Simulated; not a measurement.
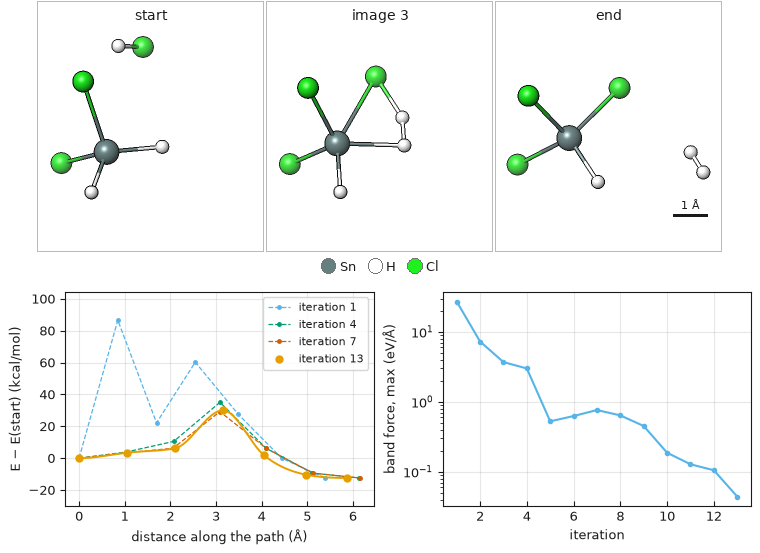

A search for the minimum-energy path of SnH$_{3}$Cl$_{3}$, made up at the start of SnH2Cl2 and HCl by the nudged elastic band. Images are numbered from 0 (start) to 6 (end). The plot follows the band through its iterations. A ball-and-stick model, seen from a free direction.

Computed with RKS BLYP-D4/def2-SVP. Settings: 5 movable images; climbing image; force threshold 0.05 eV/Å; iteration limit 60; starting path through a guess of the saddle point.

Question: Judge this run.

Answer: The result is final at these settings. The band converged in 13 iterations. The largest component of the band force went from 27 to 0.044 eV/Å. The climbing image converged on the top of the path. Its vibrational analysis gives one imaginary mode (1056i cm⁻¹), as a transition state must have. The first iteration put the highest image at 86.6 kcal/mol. The energy climbs by 30.0 kcal/mol to image 3 and then falls by 42.4 kcal/mol, so the end point sits at −12.4 kcal/mol.

Limits of the set-up: the start holds two separate molecules, 2.4 Å apart at their closest, whose relative position is a soft coordinate.

Cost: 61 s on 2 threads of Intel(R) Xeon(R) 6975P-C (Granite Rapids) (shared host), peak memory 0.16 GiB.
